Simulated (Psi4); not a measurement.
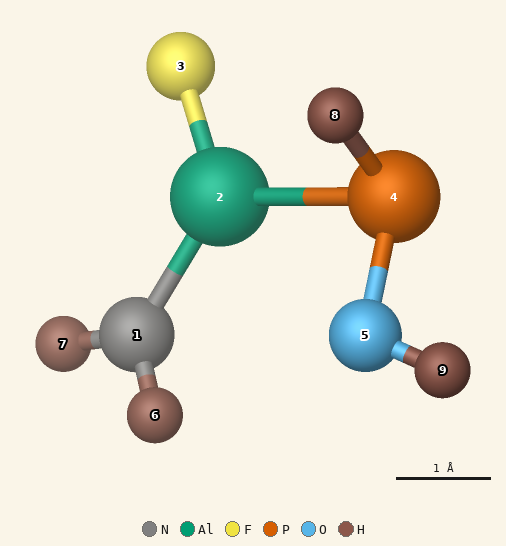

The input geometry (ball-and-stick view, seen at a tilt; atoms are numbered from 1 in the order of the input). Sticks mark near contacts. Bond lengths as drawn: Al–F 1.65 Å, Al–N 1.75 Å, Al–P 2.33 Å, H–N 1.01 Å, H–O 0.96 Å, H–P 1.43 Å and O–P 1.68 Å.

# Single-point calculation of AlPNH₄OF

- system: AlPNH₄OF, SMILES [NH2][Al]([F])[PH]O
- method: MN15/6-311+G**, RKS (Psi4 1.11)

The geometry comes from this level: PBE0-D4/def2-TZVP.

## Log
```
Psi4 1.11 release

   => Loading Basis Set <=

    Name: 6-311+G**
    Role: ORBITAL
    Keyword: BASIS

         ---------------------------------------------------------
                                   SCF
                              RKS Reference
                        1 Threads,   1525 MiB Core
         ---------------------------------------------------------

  ==> Geometry <==

    Molecular point group: c1
    Full point group: C1

    Geometry (in Bohr), charge = 0, multiplicity = 1:

       Center              X                  Y                   Z               Mass
    ------------   -----------------  -----------------  -----------------  -----------------
         N            2.666411119737     2.964824667418    -0.530608683828    14.003074004430
         AL           1.519725309737    -0.016218292582     0.359452316172    26.981538530000
         F            3.452726169737    -2.103420792582     1.645977866172    18.998403162730
         P           -2.647309770263    -1.193895612582    -0.478830193828    30.973761998420
         O           -3.719162420263     1.729888647418    -1.070503443828    15.994914619570
         H            1.541457159737     4.321836997418    -1.248893583828     1.007825032230
         H            4.447477999737     3.596560117418    -0.316313743828     1.007825032230
         H           -3.252966990263    -1.409513362582     2.145432476172     1.007825032230
         H           -5.170850030263     1.620095557418    -2.153505483828     1.007825032230

  Running in c1 symmetry.

  Rotational constants: A =      0.15947  B =      0.06338  C =      0.04603 [cm^-1]
  Rotational constants: A =   4780.81218  B =   1900.20668  C =   1379.81083 [MHz]
  Nuclear repulsion =  276.151258116467432

  Charge       = 0
  Multiplicity = 1
  Electrons    = 56
  Nalpha       = 28
  Nbeta        = 28

  ==> Algorithm <==

  SCF Algorithm Type is PK.
  DIIS enabled.
  MOM disabled.
  Fractional occupation disabled.
  Guess Type is SAD.
  Energy threshold   = 1.00e-06
  Density threshold  = 1.00e-06
  Integral threshold = 1.00e-12

  ==> Primary Basis <==

  Basis Set: 6-311+G**
    Blend: 6-311+G**
    Number of shells: 74
    Number of basis functions: 150
    Number of Cartesian functions: 155
    Spherical Harmonics?: true
    Max angular momentum: 2

  ==> DFT Potential <==

   => LibXC <=

    Version 7.1.2

   => Composite Functional: MN15 <=

   MN15 Hybrid Meta-GGA Exchange-Correlation Functional

    Deriv               =              1
    GGA                 =           TRUE
    Meta                =           TRUE

    Exchange Hybrid     =           TRUE
    MP2 Hybrid          =          FALSE

   => Exchange Functionals <=

    1.0000   XC_HYB_MGGA_X_MN15

   => Exact (HF) Exchange <=

    0.4400               HF

   => Correlation Functionals <=

    1.0000   XC_MGGA_C_MN15

   => LibXC Density Thresholds  <==

    XC_MGGA_C_MN15:  1.00E-15
    XC_HYB_MGGA_X_MN15:  1.00E-15

   => Molecular Quadrature <=

    Radial Scheme          =       TREUTLER
    Pruning Scheme         =           NONE
    Nuclear Scheme         =       TREUTLER

    Blocking Scheme        =         OCTREE
    BS radius alpha        =              1
    Pruning alpha          =              1
    Radial Points          =             99
    Spherical Points       =            590
    Total Points           =         503114
    Total Blocks           =           3592
    Max Points             =            256
    Max Functions          =            135
    Weights Tolerance      =       1.00E-15

  ==> Integral Setup <==

  Using integral reordering PK algorithm.
  Sizing the integral batches needed.
  Building batch lookup table.
   Calculation information:
      Number of atoms:                   9
      Number of AO shells:              74
      Number of primitives:            131
      Number of atomic orbitals:       155
      Number of basis functions:       150

      Integral cutoff                 1.00e-12
      Number of threads:                 1

	Batch   1 pq = [       0,   11325] index = [             0,64133475] size =     64133475
  Task number: 3
  Buffer size: 30375000
  Buffer per thread: 2
  We computed 3060879 shell quartets total.
  Whereas there are 3851700 unique shell quartets.

  ==> DiskJK: Disk-Based J/K Matrices <==

    J tasked:                  Yes
    K tasked:                  Yes
    wK tasked:                  No
    Memory [MiB]:             1029
    Schwarz Cutoff:          1E-12

  Cached 3.1% of DFT collocation blocks in 0.108 [GiB].

  Minimum eigenvalue in the overlap matrix is 5.1711728140E-04.
  Reciprocal condition number of the overlap matrix is 6.3716747476E-05.
    Using symmetric orthogonalization.

  ==> Pre-Iterations <==

  SCF Guess: Superposition of Atomic Densities via on-the-fly atomic UHF (no occupation information).

   -------------------------
    Irrep   Nso     Nmo
   -------------------------
     A        150     150
   -------------------------
    Total     150     150
   -------------------------

  ==> Iterations <==

                        Total Energy        Delta E     RMS |[F,P]|

   @RKS iter SAD:  -814.78438340050798   -8.14784e+02   0.00000e+00
   @RKS iter   1:  -815.28098232800994   -4.96599e-01   8.40593e-03 ADIIS/DIIS
   @RKS iter   2:  -814.66978077859596    6.11202e-01   1.11292e-02 ADIIS/DIIS
   @RKS iter   3:  -815.80088291658672   -1.13110e+00   1.28915e-03 ADIIS/DIIS
   @RKS iter   4:  -815.81300478232561   -1.21219e-02   3.72209e-04 ADIIS/DIIS
   @RKS iter   5:  -815.81371347975357   -7.08697e-04   1.96208e-04 ADIIS/DIIS
   @RKS iter   6:  -815.81396921546389   -2.55736e-04   2.75671e-05 DIIS
   @RKS iter   7:  -815.81397526264448   -6.04718e-06   9.63121e-06 DIIS
   @RKS iter   8:  -815.81397609203157   -8.29387e-07   1.26352e-06 DIIS
   @RKS iter   9:  -815.81397610946078   -1.74292e-08   3.40001e-07 DIIS
  Energy and wave function converged.

  ==> Post-Iterations <==

   Electrons on quadrature grid:
      Ntotal   =   56.0000004235 ; deviation = 4.235e-07

    Orbital Energies [Eh]
    ---------------------

    Doubly Occupied:

       1A    -76.071195     2A    -55.234590     3A    -24.221833
       4A    -18.824333     5A    -14.065462     6A     -6.395659
       7A     -4.751635     8A     -4.745290     9A     -4.740826
      10A     -4.062309    11A     -2.748964    12A     -2.744557
      13A     -2.741649    14A     -1.178099    15A     -1.073221
      16A     -0.879505    17A     -0.673261    18A     -0.536435
      19A     -0.527637    20A     -0.518085    21A     -0.470984
      22A     -0.465219    23A     -0.460745    24A     -0.455179
      25A     -0.427165    26A     -0.333820    27A     -0.317718
      28A     -0.280522

    Virtual:

      29A     -0.014604    30A      0.004285    31A      0.009136
      32A      0.048959    33A      0.061987    34A      0.076271
      35A      0.077957    36A      0.082750    37A      0.090547
      38A      0.103597    39A      0.122093    40A      0.137721
      41A      0.146548    42A      0.158982    43A      0.170401
      44A      0.174381    45A      0.188058    46A      0.195740
      47A      0.219631    48A      0.227906    49A      0.244933
      50A      0.246659    51A      0.251718    52A      0.267045
      53A      0.286974    54A      0.291435    55A      0.299842
      56A      0.322637    57A      0.342885    58A      0.351246
      59A      0.381076    60A      0.385893    61A      0.388085
      62A      0.416335    63A      0.431225    64A      0.472481
      65A      0.490913    66A      0.511549    67A      0.566792
      68A      0.582371    69A      0.600116    70A      0.622666
      71A      0.661527    72A      0.681149    73A      0.717730
      74A      0.734802    75A      0.747862    76A      0.800820
      77A      0.809980    78A      0.821840    79A      0.845737
      80A      0.849474    81A      0.865137    82A      0.933515
      83A      0.941490    84A      0.987824    85A      1.010079
      86A      1.086884    87A      1.096047    88A      1.153697
      89A      1.192277    90A      1.241781    91A      1.396049
      92A      1.410010    93A      1.422831    94A      1.454339
      95A      1.475771    96A      1.489971    97A      1.507033
      98A      1.559687    99A      1.571446   100A      1.665930
     101A      1.672948   102A      1.720761   103A      1.769466
     104A      1.806434   105A      2.011658   106A      2.031444
     107A      2.051326   108A      2.067336   109A      2.130054
     110A      2.302652   111A      2.402568   112A      2.443162
     113A      2.469174   114A      2.522108   115A      2.682577
     116A      2.737236   117A      2.879783   118A      2.936569
     119A      3.033817   120A      3.075179   121A      3.090551
     122A      3.207623   123A      3.782090   124A      3.792798
     125A      3.803835   126A      3.805697   127A      3.845556
     128A      3.869633   129A      4.040640   130A      4.239670
     131A      4.524454   132A      4.645952   133A      4.881277
     134A      4.910854   135A      5.382149   136A      6.205805
     137A      6.258847   138A      6.273508   139A      7.029937
     140A      7.689658   141A      7.880873   142A      8.076432
     143A     13.362633   144A     13.406419   145A     13.430371
     146A     33.855681   147A     47.409460   148A     63.566800
     149A    115.584061   150A    157.162773

    Final Occupation by Irrep:
              A
    DOCC [    28 ]
    NA   [    28 ]
    NB   [    28 ]

  @RKS Final Energy:  -815.81397610946078

   => Energetics <=

    Nuclear Repulsion Energy =            276.1512581164674316
    One-Electron Energy =               -1680.6326900690191906
    Two-Electron Energy =                 628.2882540737608679
    DFT Exchange-Correlation Energy =     -39.6207982306699193
    Empirical Dispersion Energy =           0.0000000000000000
    VV10 Nonlocal Energy =                  0.0000000000000000
    Total Energy =                       -815.8139761094607820

Computation Completed

Properties will be evaluated at   0.000000,   0.000000,   0.000000 [a0]

Properties computed using the SCF density matrix

 Multipole Moments:

 ------------------------------------------------------------------------------------
     Multipole            Electronic (a.u.)      Nuclear  (a.u.)        Total (a.u.)
 ------------------------------------------------------------------------------------

 L = 1.  Multiply by 2.5417464519 to convert [e a0] to [Debye]
 Dipole X            :          2.0031665           -2.4019854           -0.3988189
 Dipole Y            :         -5.0469751            5.6718020            0.6248269
 Dipole Z            :          1.1502525           -1.5473407           -0.3970882
 Magnitude           :                                                    0.8409187

 ------------------------------------------------------------------------------------

	total time  =         43 seconds =       0.72 minutes
```

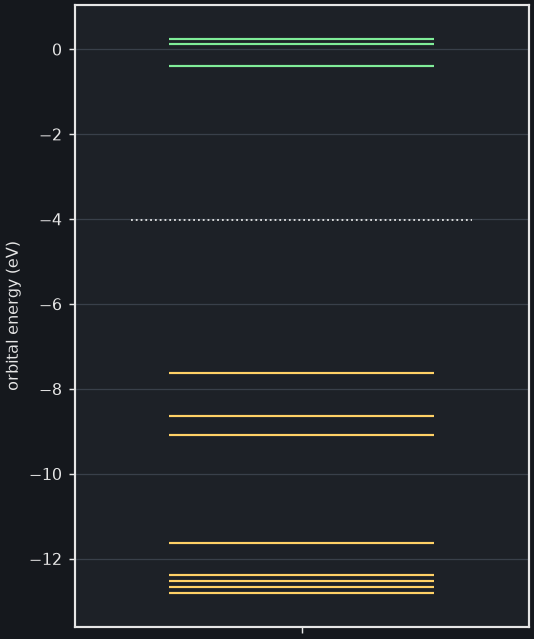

Orbital energies near the frontier; the dotted line parts filled from empty levels, and levels within 0.02 eV of each other stand side by side. Highest filled −7.63 eV, lowest empty −0.40 eV, 7.23 eV apart.

This output came from the following input.

## The input (alfh4nop.py)
```python
import psi4

psi4.set_memory('1600 MB')
psi4.set_num_threads(1)
psi4.set_output_file('output.dat', False)

m = psi4.geometry("""
0 1
N      2.81418014     1.89841886    -0.35111111
Al     1.66749433    -1.08262410     0.53894989
F      3.60049519    -3.16982660     1.82547544
P     -2.49954075    -2.26030142    -0.29933262
O     -3.57139340     0.66348284    -0.89100587
H      1.68922618     3.25543119    -1.06939601
H      4.59524702     2.53015431    -0.13681617
H     -3.10519797    -2.47591917     2.32493005
H     -5.02308101     0.55368975    -1.97400791
units au
symmetry c1
""")

psi4.set_options({
    'basis': '6-311+G**',
    'puream': True,
    'scf_type': 'pk',
    'dft_radial_points': 99,
    'dft_spherical_points': 590,
})

e_tot, wfn = psi4.energy("mn15", return_wfn=True)
print(f'total energy {e_tot:.8f} hartree = {e_tot * 27.211386:.5f} eV')
```

Launched with:
```bash
python alfh4nop.py
```

## Key numbers

| quantity | value |
| --- | --- |
| outcome | converged |
| total energy | −815.813976 hartree |
| basis functions | 150 |
| HOMO | −7.63 eV |
| LUMO | −0.40 eV |
| dipole moment | 2.14 D |
| hardware | 1 thread of Intel Xeon (Emerald Rapids), 12 GiB of memory available, shared host |
| wall time | 44 s |
| peak memory | 1.2 GiB |
